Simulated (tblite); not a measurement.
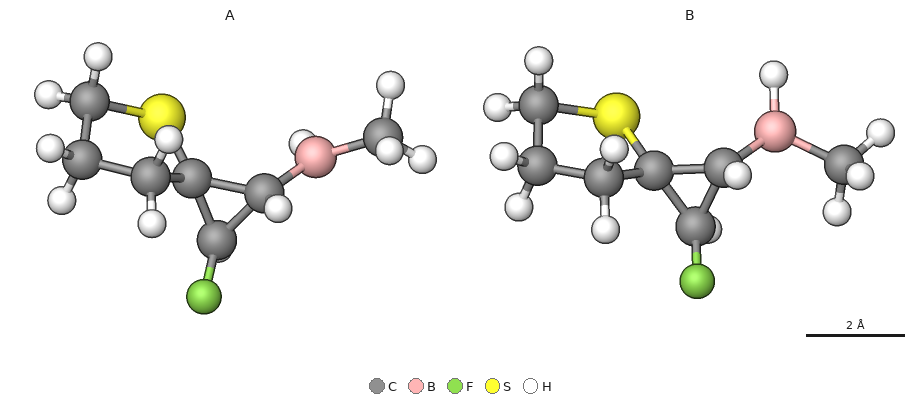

Two geometries of C₇H₁₂BFS, drawn at one scale. One is the start of a relaxation, the other its converged end. The picture is a ball-and-stick view, seen at a tilt.

These are results of tblite 0.8.0, GFN2-xTB geometry optimisation, gas phase, not measurements. 

Which of the two is the end point?

Structure A is the relaxed one. Over 150 geometry steps the energy falls by 21.4 kcal/mol. The atom that moves furthest after the best rigid fit is an H atom (1.85 Å). Largest moves by element: H 1.85 Å, F 0.83 Å, C 0.71 Å, B 0.60 Å, S 0.13 Å. Some distances before and after: C–C 1.473 → 1.525 Å, C–H 1.120 → 1.089 Å, C–C 1.497 → 1.525 Å, B–C 1.572 → 1.549 Å. Among the angles between lasting bonds that change: F–C–H 120.4° → 110.5°, B–C–C 110.9° → 120.7°, B–C–H 106.7° → 114.6°. Groups turn about B–C by about 60°. The run took 2.2 s on 1 thread of Arm Neoverse N1, with other jobs on the host.
